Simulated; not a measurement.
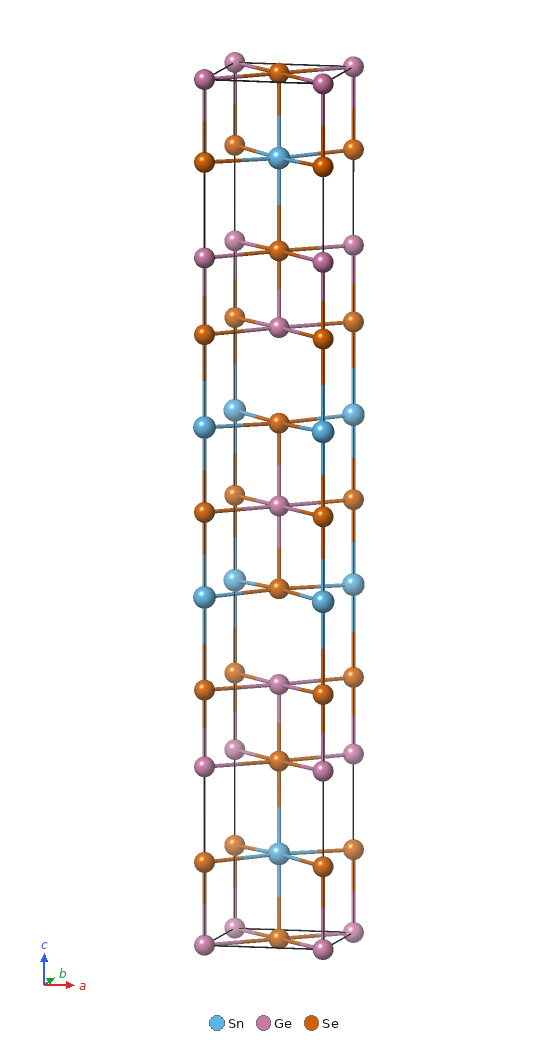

Crystal structure, ball-and-stick style, seen slightly off an axis. The frame is the conventional unit cell; atoms at its boundary are shown with their periodic copies.

Sn2Ge3Se5, space group I4/mmm (No. 139), a = 4.136 Å, b = 4.136 Å, c = 29.560 Å, α = 90.00°, β = 90.00°, γ = 90.00°. Starting structure: a structure type filled with these elements by a generator (whether the compound takes this form wasn't checked). Earlier steps of the study, as a rule a relaxation of our own, may have changed the cell and positions, so they can lie some per cent off the listed ones. An electronic-structure calculation with the program was run on it.

This one geometry was computed with an electronic-structure code (DFT, plane waves, PAW) at three levels of theory: r2SCAN, PBE and PBEsol.

Q: Which level gives the highest pressure at this volume, and what does that say about its equilibrium volume?

A: Highest: PBE (0.0 GPa), which points to the largest equilibrium volume. Lowest, with the smallest volume: PBEsol (-2.9 GPa). Levels within 0.5 GPa of each other can't be told apart.

Q: How does the band gap change with the level of theory?

A: All levels give a metal, though semilocal functionals underestimate gaps and can close a small one.

Q: Collect the results in a table.

A:
| level | cutoff (eV) | k-mesh of the run's cell | gap (eV) | pressure (GPa) |
| --- | --- | --- | --- | --- |
| r2SCAN | 500 | 12×12×12 | metal | -1.2 |
| PBE | 420 | 12×12×12 | metal | 0.0 |
| PBEsol | 420 | 12×12×12 | metal | -2.9 |

Gaps are taken on the k-mesh, the band path or extra points of each run.

Wall times with 10 atoms in the input: PBE single point, 6.1 min; PBEsol single point, 6.3 min; r2SCAN single point, 11 min. They ran on 4 threads of Intel Xeon at 2.5 GHz (Skylake/Cascade Lake). Launch command: `dft run input.yaml --threads 4 --pin off --max-ram 8192MiB --backend cpu --events-out ev --progress --plain --runs-dir out`. This isn't a like-for-like benchmark. The hosts were shared, so the times are rough. The program was a development build.
